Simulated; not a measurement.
# Sr on Mo(110): the work function

The potential energy of an electron, averaged over planes parallel to the surface, for a clean slab of Mo(110) and one with Sr on its upper face (LDA). Zero is each slab's Fermi level.

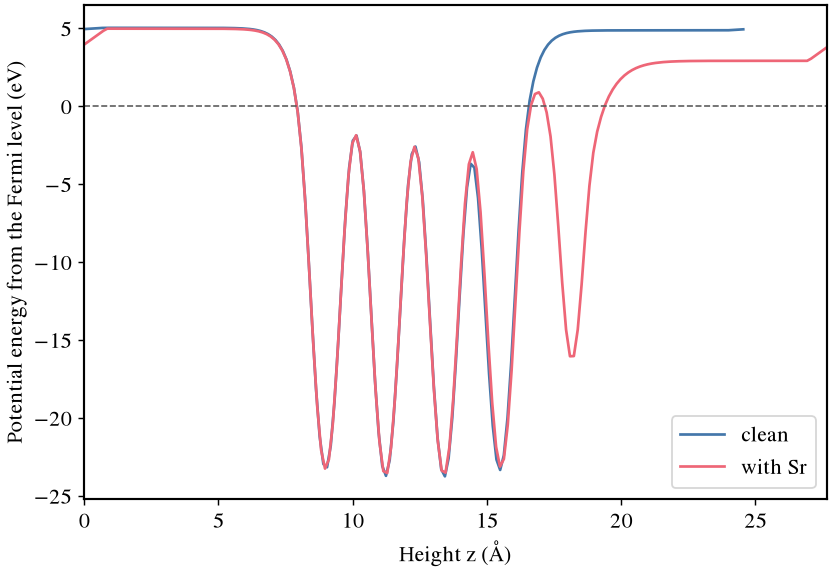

There is one Sr atom to 14.0 Å² of surface. Sr lowers the work function of the covered face from 4.85 to 2.90 eV; the bare lower face of the same slab stays at 4.96 eV. A drop means that the layer carries a dipole with its positive end outwards, of 0.15 e Å for each adsorbate. The slopes at the cell's edges are the counter-step of the dipole correction.

Unless a measurement is named, the values are calculated.

What the underlying runs cost (LDA, cutoff 420 eV), all on 4 threads of Arm Neoverse V2, shared host:

| run | formula | atoms | k-mesh | wall time |
| --- | --- | --- | --- | --- |
| relaxation of atoms | Mo | 4 | 12×12×1 | 23 s |
| relaxation of atoms and DOS | SrMo8 | 18 | 6×6×1 | 5.3 min |
